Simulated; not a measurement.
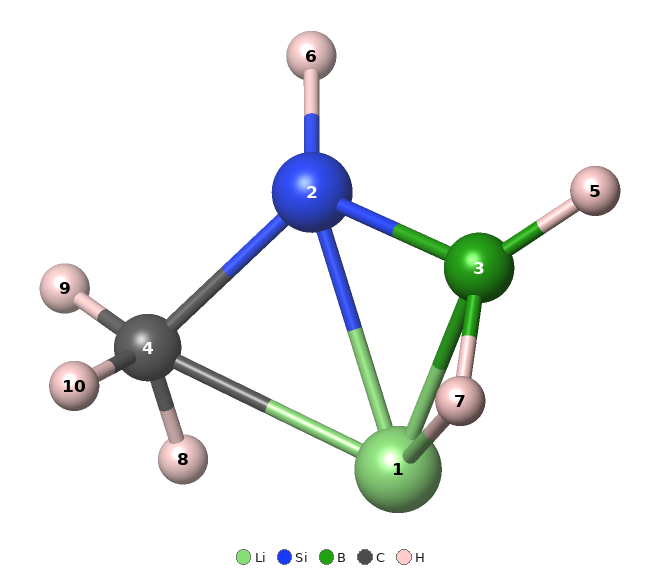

The atoms are numbered. Computed geometry: PBE-D4/def2-SVP optimisation. No frequency run is at hand to confirm it as a minimum.

Estimate the angles Li1–Si2–H6, Li1–B3–Si2, Li1–B3–H5, Li1–B3–H7, Li1–C4–Si2, Li1–C4–H8, Li1–C4–H9, Li1–C4–H10, Li1–H7–B3, Si2–B3–H7, B3–Si2–C4, C4–Li1–H7.

```tsv
angle	degrees
Li1–Si2–H6	135.3
Li1–B3–Si2	73.8
Li1–B3–H5	145.1
Li1–B3–H7	60.0
Li1–C4–Si2	67.3
Li1–C4–H8	60.5
Li1–C4–H9	150.2
Li1–C4–H10	102.1
Li1–H7–B3	84.4
Si2–B3–H7	117.6
B3–Si2–C4	116.8
C4–Li1–H7	107.0
```

Time and hardware: the calculation behind this (10 atoms in its input) took 40 s of wall time on 2 threads of Arm Neoverse V2. The host was shared with other jobs. The program was a development build.
